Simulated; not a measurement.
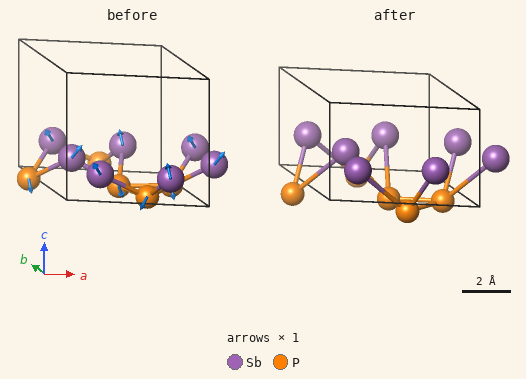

The structure of crystalline SbP (built on the random type) (coarse preliminary run) before (left) and after (right) a relaxation, at one scale. The blue arrows give the displacements (the part carried along by the change of the cell is left out), at their true length.

Style: ball-and-stick. Shown: the cell of the calculation, slightly off an axis.

Case: random cell with space group P3 (No. 143).

Level of theory: DFT PBE, scalar-relativistic, plane waves, PAW. Settings: plane-wave cutoff 420 eV; k-point mesh 3 × 3 × 4; occupations gaussian; smearing width 0.1 eV; no spin polarisation; cell and atoms relaxed; force threshold 0.04 eV/Å; at most 70 steps.

Q: What changed between the two?

A: The largest moves relative to the cell, 0.74 Å, are those of Sb atoms. Largest moves by element: Sb 0.74 Å, P 0.66 Å. The volume changes by −15.1 %, with a = b 6.065 → 6.384 Å (+5.3 %), c 5.484 → 4.202 Å (−23.4 %). Among the contacts that change: P–Sb 4.708 → 2.785 Å, P–Sb 4.799 → 3.249 Å, P–Sb 2.491 → 3.249 Å, P–Sb 2.309 → 2.785 Å. Bond angles that change, for instance: Sb–P–P 117.8° → 96.5°, Sb–P–P 148.3° → 128.1°. The space group (tolerance 0.01 Å) goes from P3 (No. 143) to P-6 (No. 174). Over 11 accepted moves (13 points after the start) the energy falls by 690 meV per atom. Largest force component: 2.8 eV/Å at the start, 0.011 eV/Å at the end. Pressure: 17.27 GPa at the start and −0.02 GPa at the end. The line search rejected the trial step at point 9 of the run, counted from 0. The SCF was repeated once at an unchanged geometry on a basis and grid sized afresh for the cell, which shifted the energy by 0.1 meV per atom at most.

The PBE cell relaxation behind this (6 atoms in its input) took 2.7 min of wall time on one thread of Arm Neoverse N1, with a peak memory of 0.39 GiB. The command was `dft run input.yaml --threads 1 --pin off --max-ram 2560MiB --backend cpu --events-out ev --progress --plain --runs-dir out`. The host was shared, so the time is rough. The program was a development build.
